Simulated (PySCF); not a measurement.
**C₄H₁₁AlSi (SMILES [CH3][Al]1[CH2]C[SiH2][CH2]1): density, localisation and related maps**

```yaml
atoms:
  - { symbol: C, position_ang: [2.7752, 0.3018, 1.0064] }
  - { symbol: Al, position_ang: [0.9155, 0.1829, 0.3179] }
  - { symbol: C, position_ang: [-0.5677, -0.9717, 1.0431] }
  - { symbol: C, position_ang: [-1.5601, -1.1286, -0.1269] }
  - { symbol: Si, position_ang: [-1.7242, 0.5178, -1.0826] }
  - { symbol: C, position_ang: [0.0788, 1.1287, -1.2394] }
  - { symbol: H, position_ang: [2.8208, 0.1427, 2.0897] }
  - { symbol: H, position_ang: [3.4398, -0.4448, 0.5578] }
  - { symbol: H, position_ang: [3.2276, 1.2799, 0.8062] }
  - { symbol: H, position_ang: [-0.3034, -1.9567, 1.4497] }
  - { symbol: H, position_ang: [-1.0890, -0.4590, 1.8669] }
  - { symbol: H, position_ang: [-1.1785, -1.8877, -0.8150] }
  - { symbol: H, position_ang: [-2.5287, -1.4907, 0.2245] }
  - { symbol: H, position_ang: [-2.3991, 0.2846, -2.3705] }
  - { symbol: H, position_ang: [-2.5285, 1.4728, -0.2988] }
  - { symbol: H, position_ang: [0.1236, 2.2202, -1.2339] }
  - { symbol: H, position_ang: [0.4909, 0.8199, -2.2051] }
```

Geometry: GFN2-xTB.

Level of theory: PBE0/pcSseg-1, SCF density, gas phase, non-relativistic (PySCF).

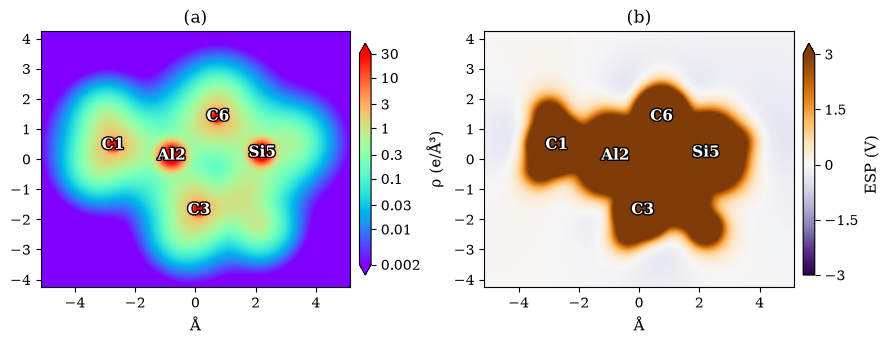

Figure 1. (a) electron density; (b) electrostatic potential on the plane of atoms C1, Al2 and C3.

Read the bonding off the picture.

- Atoms in the plane: C, Al and Si.
- C–Si (1.91 Å): the density is about 0.88 e/Å³ at the midpoint.
- C–Al (1.99 Å): ρ is about 0.68 e/Å³ halfway.
- In this plane, outside the dense part of the molecule, the potential is most negative (−0.3 V) near H14, which lies off the plane.

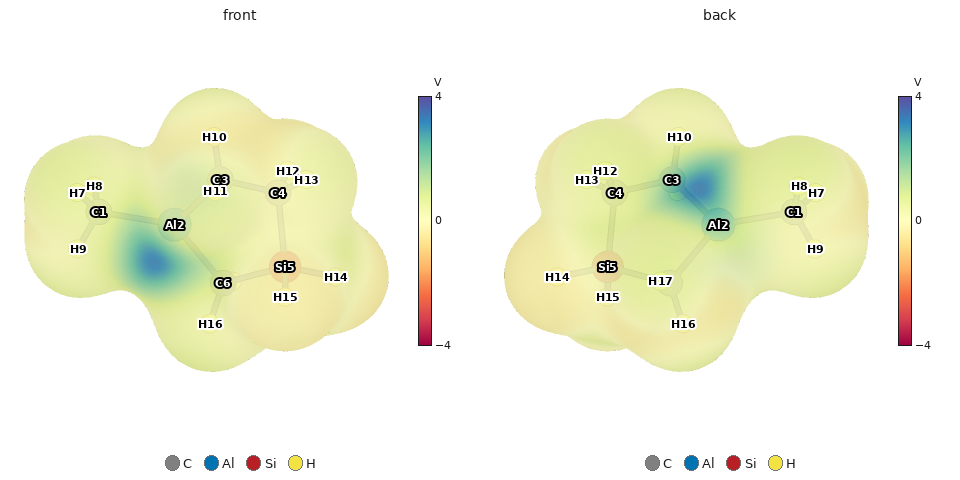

Figure 2. The electrostatic potential painted on the density surface at 0.002 e/bohr³, seen from the front and from behind; the colour scale runs from red (negative) to blue (positive).

Where is the surface potential most negative and most positive?

The most negative region (about −0.3 V) lies over the C and H atoms, the most positive (about +3.1 V) over Al2.

What dipole moment does the calculation give?

Its dipole moment is 1.15 D.

The PBE0/pcSseg-1 NMR shielding run behind this (17 atoms in its input) needed 90 s of wall time on one thread of Intel Xeon at 2.5 GHz, with a peak memory of 0.72 GiB. The host was shared with other jobs.
